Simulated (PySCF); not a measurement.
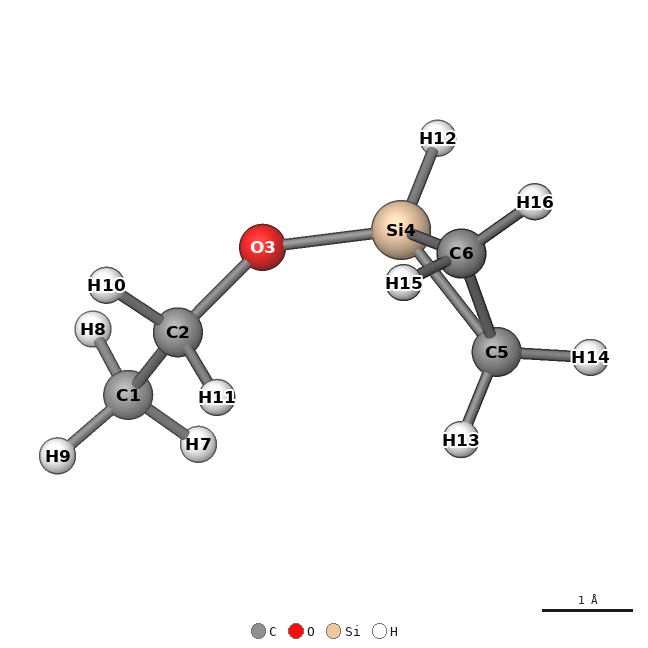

The view is orthographic, and the bar gives the scale. Geometry: an image of a reaction path computed with GFN2-xTB, not a minimum.

Write Cartesian coordinates in Å in the frame of the picture: x to the right, y up, z towards the viewer, origin at the mean of the atomic positions.

```xyz
16
C4H10OSi
C   -2.09  -0.83  -1.40
C   -1.53  -0.12  -0.17
O   -0.58   0.83  -0.56
Si   0.98   1.03  -0.15
C    2.05  -0.34   0.56
C    1.65   0.76   1.58
H   -1.30  -1.38  -1.90
H   -2.49  -0.09  -2.09
H   -2.88  -1.51  -1.11
H   -2.33   0.41   0.36
H   -1.09  -0.85   0.52
H    1.39   2.06  -1.07
H    1.65  -1.33   0.77
H    3.10  -0.41   0.33
H    1.00   0.44   2.39
H    2.48   1.34   1.97
```

Run time: the PBE0/pcSseg-1 NMR shielding run behind this (16 atoms in its input) took 15 s of wall time on one thread of Arm Neoverse V1, with a peak memory of 0.8 GiB. The host was shared with other jobs.
